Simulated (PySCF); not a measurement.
**C2H3F2 (SMILES [CH2]C(F)F) at UPBE/aug-cc-pVDZ**

Aim: the vertical doublet–quartet gap of C2H3F2 at UPBE/aug-cc-pVDZ, from 2 runs. 

Program for the calculation: PySCF 2.14.0.

### 1 Starting point

C2H3F2 has 7 atoms, charge 0, and is taken as a doublet. SMILES: `[CH2]C(F)F`. The shape is that of a PBE0-D4/def2-TZVP optimisation. This is one conformer, not always the lowest.

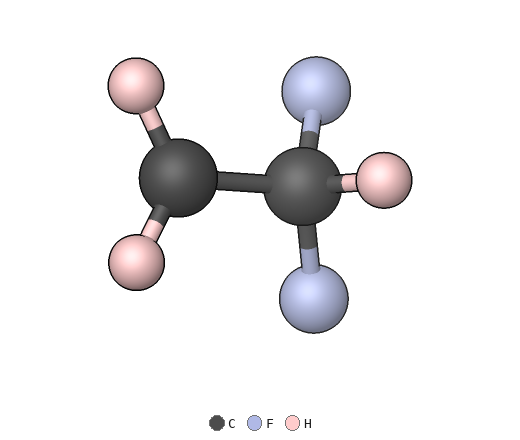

Viewed from a chosen angle; carbon dark grey, fluorine light blue, hydrogen pink.

### 2 The energy at UPBE/aug-cc-pVDZ

Input file input.py:

```python
# [CH2]C(F)F
from pyscf import gto, dft

molecule = gto.M(
    atom='''
C     -0.468000     0.743100    -0.025100
C      0.348800    -0.483100    -0.009500
F      0.499900    -0.944400     1.262800
F     -0.245800    -1.466400    -0.738900
H     -1.057400     0.978000    -0.899700
H     -0.376000     1.451700     0.785400
H      1.359700    -0.346900    -0.420900
''',
    basis='aug-cc-pvdz',
    spin=1,
    max_memory=1860,
    verbose=3,
)

mf = dft.UKS(molecule)
mf.xc = 'pbe'
mf.grids.level = 4
mf.conv_tol = 1e-10
mf.kernel()
if not mf.converged:
    mf = mf.newton().run(mf.mo_coeff, mf.mo_occ)

e_final = mf.e_tot
print('E = %.10f Eh' % e_final)
```

Started as:

```bash
$ OMP_NUM_THREADS=1 python input.py
```

Output:

```text
converged SCF energy = -277.37729544916  <S^2> = 0.75334056  2S+1 = 2.0033378
E = -277.3772954492 Eh
```

It took 33 s on 1 thread of Arm Neoverse V1, shared host; peak memory 0.66 GiB.

### 3 The quartet at the same level

Input file job.py:

```python
from pyscf import gto, dft

mol = gto.M(
    atom='''
C     -0.884392     1.404255    -0.047432
C      0.659136    -0.912927    -0.017952
F      0.944674    -1.784657     2.386346
F     -0.464495    -2.771094    -1.396319
H     -1.998196     1.848152    -1.700187
H     -0.710537     2.743315     1.484191
H      2.569461    -0.655546    -0.795386
''',
    verbose=3,
    max_memory=1860,
    unit='bohr',
    basis='aug-cc-pvdz',
    charge=0,
    spin=3,
)

ks = dft.UKS(mol)
ks.xc = 'pbe'
ks.conv_tol = 1e-10
ks.grids.level = 4
ks.kernel()
if not ks.converged:
    ks = ks.newton().run(ks.mo_coeff, ks.mo_occ)

energy = ks.e_tot
print(f'total energy: {energy:.8f} hartree')
```

Started as:

```bash
$ OMP_NUM_THREADS=1 python job.py
```

Output:

```text
WARN: HOMO -0.0182448190329163 >= LUMO -0.355047709387401

WARN: HOMO -0.141267910295835 >= LUMO -0.445649081763565

WARN: HOMO -0.064252311550054 >= LUMO -0.371571964896487

WARN: HOMO -0.0656582517497339 >= LUMO -0.398231517949798

WARN: HOMO -0.066952232674649 >= LUMO -0.407705061460604

WARN: HOMO -0.0666479972378893 >= LUMO -0.402295806625

WARN: HOMO -0.0678728525931414 >= LUMO -0.402015281937315

WARN: HOMO -0.0673216556054905 >= LUMO -0.402133292530158

WARN: HOMO -0.0673044336901736 >= LUMO -0.40198763404579

WARN: HOMO -0.0671697848202069 >= LUMO -0.401776392315293

WARN: HOMO -0.0671853615647739 >= LUMO -0.401786748471931

WARN: HOMO -0.0671732124119133 >= LUMO -0.401759928290113

WARN: HOMO -0.0671735451693465 >= LUMO -0.401765981761267

WARN: HOMO -0.0671729475525424 >= LUMO -0.401764839370767

WARN: HOMO -0.0671728590346854 >= LUMO -0.401763869746938

converged SCF energy = -277.070689131216  <S^2> = 3.7541334  2S+1 = 4.0020662
total energy: -277.07068913 hartree
```

Run time: 37 s. Hardware: 1 thread of Arm Neoverse V1, shared host; peak memory 0.66 GiB.

### 4 Summary of results

At UPBE/aug-cc-pVDZ:

```
                                        quantity          value
                           doublet: total energy  -277.37730 Eh
                          doublet: dipole moment         2.13 D
     doublet: HOMO energy (highest over α and β)       -5.99 eV
      doublet: LUMO energy (lowest over α and β)       -3.73 eV
                                   doublet: ⟨S²⟩          0.753
                           quartet: total energy  -277.07069 Eh
                          quartet: dipole moment         4.80 D
     quartet: HOMO energy (highest over α and β)       -1.83 eV
                                   quartet: ⟨S²⟩          3.754
vertical energy of the quartet above the doublet       8.343 eV
```

At this shape the quartet lies 8.34 eV (192 kcal/mol) above the doublet.
